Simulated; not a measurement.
Single-point calculation of LuSi2

System: LuSi2 (3 atoms in the cell).
Method: DFT PBEsol, scalar-relativistic, plane waves, PAW, no spin polarisation.

The structure was built on a prototype by a generator; it need not be a known phase.

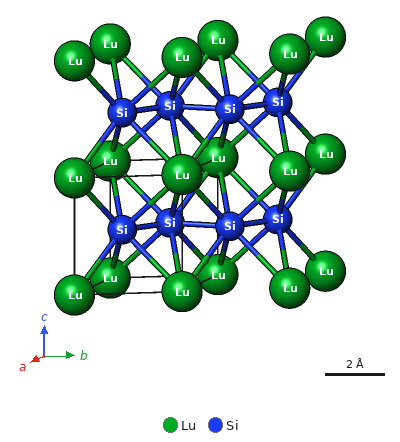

**Figure 1.** The structure (ball-and-stick view of the cell of the calculation, repeated 1 × 2 × 2, seen slightly off an axis). An atom can appear more than once, as a periodic image. Near neighbours in the periodic cell (some may lie outside the picture): Lu has 12 Si at 2.98 Å; Si has 6 Lu at 2.98 Å and 3 Si at 2.17 Å.

**Input**
```yaml
crystal:
  lattice:
    - [3.7592603, 0.0, 0.0]
    - [-1.87963015, 3.25561492, 0.0]
    - [0.0, 0.0, 4.07038444]
  atoms:
    - { symbol: Lu, position: [0.0, 0.0, 0.0] }
    - { symbol: Si, position: [0.3333333333, 0.6666666667, 0.5] }
    - { symbol: Si, position: [0.6666666667, 0.3333333333, 0.5] }
basis:
  ecutwfc: 420
kpoints:
  mp_grid: { grid: [6, 6, 4] }
hamiltonian:
  xc: pbesol
scf:
  occupations: { method: gaussian, width: 0.1 }
output:
  forces: true
  stress: true
  eigenvalues: true
```

Command:
```bash
dft run input.yaml --threads 8 --pin off --max-ram 14336MiB --backend cpu --events-out ev --progress --plain --runs-dir out
```

**What the program printed**
```
Engine: dft, aarch64-unknown-linux-gnu
Pseudopotentials: kind: paw
Pseudopotential: Lu, paw, valence charge 25, recommended cutoff 420 eV (normal), Lu.paw
Pseudopotential: Si, paw, valence charge 4, recommended cutoff 420 eV (normal), Si.paw
Functional definition: PBEsol
  exchange = pbesol_x
  correlation = pbesol_c
Crystal: 3 atoms, lattice volume = 49.816 Å³
Basis set: ecut = 420 eV, 985 PW (Γ), exchange–correlation on 54×54×60 points (8 copies of the dense FFT grid, shifted against one another)
Bands: 21, of which v1, the nominal top of the filled ones, is band 17 counted from 1 (16 counted from 0)
Symmetry: 24 space group operations
Space group: P6/mmm (ITA 191), of the structure as read, at distance tolerance 3.7e-5 Å
k-points: 21 of 144
Non-local potential: Lu, projectors of the file, l = 0: 3, l = 1: 2, l = 2: 2, l = 3: 3
Non-local potential: Si, projectors of the file, l = 0: 2, l = 1: 2, l = 2: 2
PAW form: soft (Blöchl's): semilocal exchange-correlation on the pseudo side does not see the compensation charge
PAW frozen core: Lu, regenerated for the run's functional, and the local potential with it (the file was generated under x = pbe(κ = 0.804, μ = 0.2195149727645171), c = pbe(β = 0.06672455060314922))
PAW frozen core: Si, regenerated for the run's functional, and the local potential with it (the file was generated under x = pbe(κ = 0.804, μ = 0.2195149727645171), c = pbe(β = 0.06672455060314922))
PAW one-centre angular grid: Lu, 590 points (default); XC on 64 Gauss nodes
PAW one-centre angular grid: Si, 110 points (default); XC on 64 Gauss nodes
Initial density: superposition of atomic densities (neutral atoms: chi_scale 0, normalization atom), corrected by the library's trained network
Initial wavefunctions: pseudopotential atomic-orbital guess
Functional: x = pbesol(κ = 0.804, μ = 0.12345679012345678), c = pbesol(β = 0.046)
SCF iter   1: F=—  HF=-15855.527600 eV  |F-HF|=—  |Δ(HF+E_count)|=         —  Δρ=3.58e-3  dr2=1.41e-2  ethr=1.77e-3  ⟨swp⟩=6.8  Hψ=2539  notcnv=0
preconditioner: auto → Resta (q_TF=auto, 2.547 Å⁻¹)  ε∞=6.8  [insulator: Δε(μ)=0.175 eV  Ē_g=12.153 eV  σ=0.100 eV  W_gap=0.78  n_scr=20 (ndim 8)  ℏωp=29.3 eV  f_vac=0.000  D(μ)=1.00/eV (n_scr^D=2)  ε∞_Penn≈6.8]
SCF iter   2: F=—  HF=-15855.524049 eV  |F-HF|=—  |Δ(HF+E_count)|=   3.55e-3  Δρ=1.86e-3  dr2=3.43e-3  ethr=4.28e-5  ⟨swp⟩=2.1  Hψ=960  notcnv=0
SCF iter   3: F=—  HF=-15855.523205 eV  |F-HF|=—  |Δ(HF+E_count)|=   8.44e-4  Δρ=3.67e-4  dr2=5.79e-5  ethr=1.04e-5  ⟨swp⟩=2.0  Hψ=701  notcnv=0
SCF iter   4: F=—  HF=-15855.523219 eV  |F-HF|=—  |Δ(HF+E_count)|=   1.38e-5  Δρ=2.84e-4  dr2=2.73e-5  ethr=1.75e-7  ⟨swp⟩=3.0  Hψ=919  notcnv=0
SCF iter   5: F=—  HF=-15855.523180 eV  |F-HF|=—  |Δ(HF+E_count)|=   3.84e-5  Δρ=3.88e-5  dr2=6.64e-7  ethr=8.28e-8  ⟨swp⟩=3.0  Hψ=922  notcnv=0
SCF iter   6: F=-15855.523180 eV  HF=-15855.523180 eV  |F-HF|=1.33e-9  |Δ(HF+E_count)|=   7.18e-8  Δρ=1.04e-5  dr2=3.27e-8  ethr=3.03e-10  ⟨swp⟩=9.6  Hψ=2809  notcnv=0
SCF 1 converged in 6 iterations: F = -15855.523180 eV  dr2 = 3.27e-8
  greatest PAW one-centre occupation: 0.998 electrons in one spin orbital (limit 2), on the Lu atom at site 0 (counted from 0), in its partial waves of l = 0
```

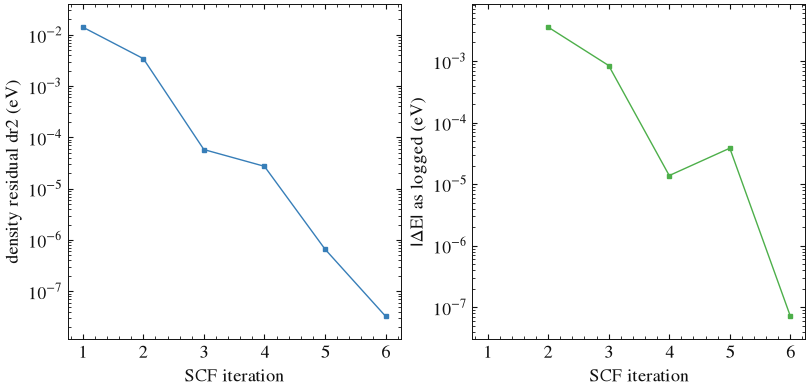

**Figure 2.** Convergence of the self-consistent field: density residual dr2 and size of the energy change against the SCF iteration. The residual falls at every step.

```
SCF converged after 6 iterations
Free energy (F): -15855.523180 eV
Harris-Foulkes:  -15855.523180 eV  (|F-HF|=1.33e-9)
Internal energy: -15855.517255 eV  (E = F + TS)
E sigma→0 (E₀):  -15855.520218 eV
Entropy (-TS):   -0.005925 eV (-1.975 meV/atom)
Fermi energy:    14.887907 eV
--- Per-component energies (eV) ---
  E_band       = 75.699459
  E_kinetic    = 512.587480
  E_local      = -7279.624568  (includes V_loc(G=0)·N_el)
  E_nonlocal   = 633.748438
  E_hartree    = 3111.671913
  E_xc         = -332.143699
  E_vxc        = -359.371338  (∫ρ·V_xc dr)
  E_paw        = -8253.051051  (= ΣΔE_a)
  E_vpaw       = 345.015438  (= ΣTr[D̂ρ^β])
  E_aug_tail   = 0.000059  (compensation charges beyond the density's cutoff)
  E_ewald      = -4249.961117
  E_core_change = 1.255289  (= ΣΔE_core)
  E_smearing   = -0.005925  (= −TS)
  E_closure    = 0.000000  (closes the sum)
  Σ components = -15855.523180   (vs F -15855.523180, Δ=0.00e0)
--- Forces (eV/Å), atoms counted from 1 ---
  atom   1  Lu     0.00000000     0.00000000     0.00000000
  atom   2  Si    -0.00000000    -0.00000000     0.00000000
  atom   3  Si     0.00000000     0.00000000     0.00000000
  max |Σ_I F_I| component: 1.85e-17 eV/Å
--- Stress (GPa, compression-positive) ---
       20.215265       0.000000       0.000000
        0.000000      20.215265       0.000000
        0.000000       0.000000      -5.289407
  P = ⅓ Tr σ = 11.7137 GPa (117.137 kbar)
--- Band table (eV; the first three rows and the last of 21) ---
  k-point 0: bands = ["-41.6332", "-12.4037", "-12.2766", "-12.2766", "1.0957", "9.4308", "9.4712", "9.4973", "9.4973", "9.5021", "9.5021", "9.5663", "11.1862", "11.1862", "11.2544", "12.2073", "15.2472", "15.8339", "15.8339", "17.4832", "17.4832"]
  k-point 1: bands = ["-41.6326", "-12.4504", "-12.2733", "-12.2733", "1.5535", "8.5948", "9.4629", "9.4629", "9.4778", "9.5150", "9.5150", "9.5506", "9.5664", "11.5655", "11.5655", "14.3933", "14.3933", "14.8265", "15.6372", "16.6620", "16.6620"]
  k-point 2: bands = ["-41.6321", "-12.4965", "-12.2700", "-12.2700", "2.1378", "7.1875", "9.4310", "9.4310", "9.4842", "9.4955", "9.5346", "9.5346", "9.5664", "12.0804", "12.0804", "13.6845", "13.6845", "15.3774", "15.3774", "16.2748", "17.0426"]
  k-point 20: bands = ["-41.6250", "-12.4374", "-12.4017", "-12.4017", "4.9408", "4.9408", "8.5722", "9.5086", "9.5192", "9.5192", "9.5307", "9.5307", "9.5310", "9.5497", "11.1895", "11.1895", "14.8325", "18.3662", "18.3662", "18.9309", "18.9351"]
```

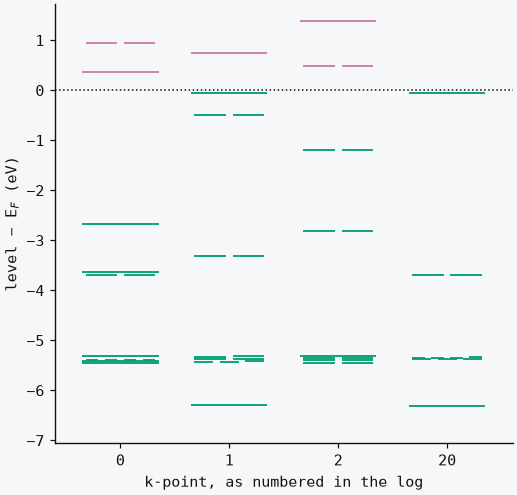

**Figure 3.** Kohn–Sham levels near the Fermi level (dotted) at the few k-points that the log prints; levels within 0.02 eV of each other stand side by side. The system is metallic on the full mesh.

**Summary**

| quantity | value |
| --- | --- |
| outcome | converged |
| space group (tolerance 0.01 Å) | P6/mmm (191) |
| electrons treated | 33 |
| free energy | −15855.5232 eV |
| Fermi energy | 14.888 eV |
| gap on the k-point mesh | none (metallic) |
| pressure | 11.71 GPa |
| largest force (length of the vector) | under 0.001 eV/Å |
| hardware | 8 threads of Arm Neoverse V2, 24 GiB of memory available, shared host |
| wall time | 0.51 s (CPU time 2 s) |
| peak memory | 0.35 GiB |
